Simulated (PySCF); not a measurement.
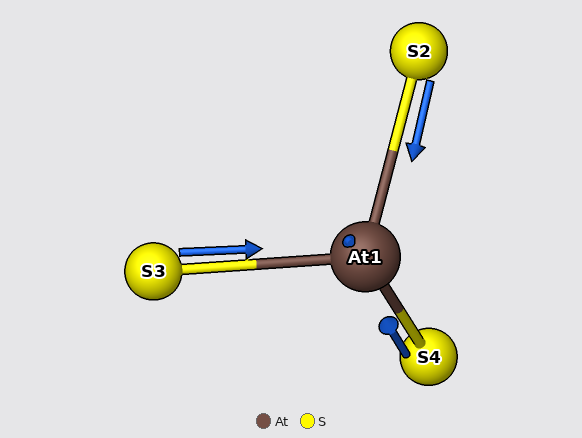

The arrows show one normal mode. Charge −1, singlet. Harmonic vibrations computed with RKS-based PBE0, At def2-TZVPD with ECP60, S def2-TZVPD; scalar-relativistic core potentials; density fitting (PySCF 2.14.0) at a stationary point of the same level.

Describe the motion.

Answer. Mostly in-phase stretching of 3 At–S bonds.

At what wavenumber does it lie?

Answer. 375 cm⁻¹, symmetry a1 in C3v, infrared intensity 2.3 km/mol; it is mode 6 of 6 counted from the lowest.

Run time: the PySCF run behind this (4 atoms in its input) took 81 s of wall time on 8 threads (processor not recorded).
